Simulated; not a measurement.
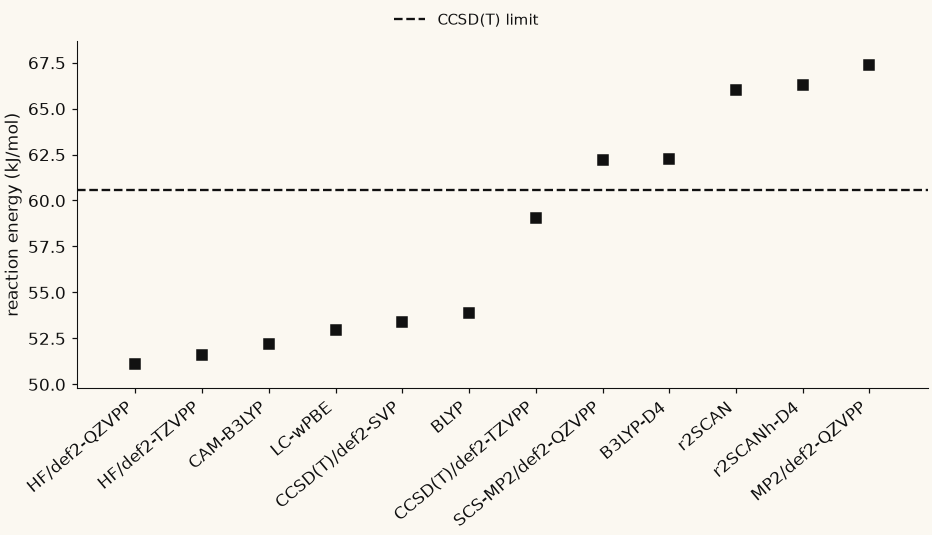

Electronic reaction energy of GeSiH₄OClF ([F][GeH]([Cl])[O][SiH3]) + H₂ ([H][H]) → GeSiH₅OF ([F][GeH2][O][SiH3]) + HCl (Cl) (SMILES in brackets) at several levels (functionals in def2-TZVPP unless a basis is named), isolated molecules at PBE0-D4 triple-zeta geometries, minima by their frequencies, no zero-point or thermal terms. The line is frozen-core CCSD(T) at the basis limit (MP2 extrapolated from triple and quadruple zeta, plus CCSD(T) less MP2 in a smaller set). No dispersion term is added to CAM-B3LYP, LC-wPBE, BLYP and r2SCAN. The distance of CCSD(T)/def2-SVP, CCSD(T)/def2-TZVPP, SCS-MP2/def2-QZVPP and MP2/def2-QZVPP to the limit includes basis error.

Q: What do zero-point energy and temperature add?

A: Zero-point change 8.1 kJ/mol; at 298.15 K and 1 bar the CCSD(T) limit plus thermal terms gives an enthalpy of reaction of 65.4 and a free energy of 59.7 kJ/mol (harmonic PBE0-D4 modes, ideal gas).

Q: Give the values.

A:
| level | kJ/mol | less CCSD(T) limit |
| --- | --- | --- |
| HF/def2-QZVPP | 51.1 | −9.5 |
| HF/def2-TZVPP | 51.6 | −8.9 |
| CAM-B3LYP | 52.2 | −8.3 |
| LC-wPBE | 53.0 | −7.6 |
| CCSD(T)/def2-SVP | 53.4 | −7.2 |
| BLYP | 53.9 | −6.7 |
| CCSD(T)/def2-TZVPP | 59.0 | −1.5 |
| SCS-MP2/def2-QZVPP | 62.2 | 1.6 |
| B3LYP-D4 | 62.2 | 1.7 |
| r2SCAN | 66.0 | 5.5 |
| r2SCANh-D4 | 66.3 | 5.7 |
| MP2/def2-QZVPP | 67.4 | 6.8 |
| CCSD(T) limit | 60.6 | 0.0 |

Caveats: no scalar relativity up to krypton; outer-core shells are correlated without core-valence functions, which makes the correlated values less sure; one conformer of each flexible molecule.
